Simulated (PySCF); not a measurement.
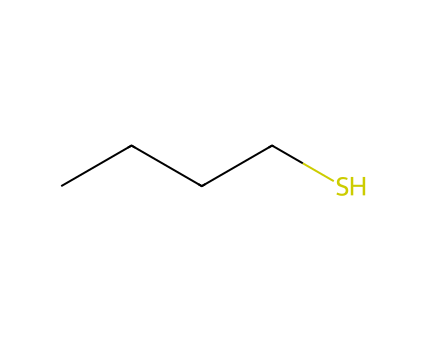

The picture comes from a calculation with PySCF.

A structural formula.

Q: Write the SMILES.

A: CCCCS

Q: What is the molecular formula?

A: C4H10S.

Q: An optimisation with PBE0-D3(BJ)/def2-SVP gave a structure of which point group?

A: C1. Other conformers may differ.

The PBE0-D3(BJ)/def2-SVP geometry optimisation behind this (15 atoms in its input) took 16 s on one thread (processor not recorded).
